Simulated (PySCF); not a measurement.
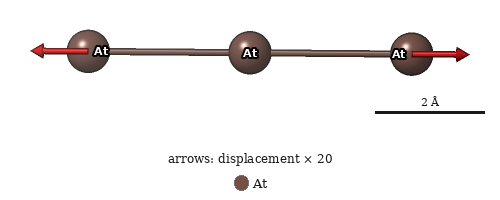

This is a relaxation of At3 (multiplicity 2). The starting structure is drawn; red arrows show the displacements, magnified 20 times. The two geometries are superimposed by the best rigid fit.

Style: ball-and-stick. Shown face on.

Theory: UKS TPSS, At def2-SVP with ECP60; non-relativistic Hamiltonian with scalar-relativistic core potentials; density fitting in PySCF 2.14.0. Settings: symmetry kept (D∞h).

Q: Describe the change and its energy.

A: Over 3 geometry steps the energy falls by 0.019 eV. The largest force component goes from 0.36 to 0.00094 eV/Å. The largest moves after the best rigid fit, 0.054 Å, are those of At atoms. Near-neighbour distances that change, for instance: At–At 3.000 → 3.054 Å.

Timing: the PySCF run behind this (3 atoms in its input) took 95 s of wall time on 2 threads of Arm Neoverse V2. The host was shared, so the time is rough.
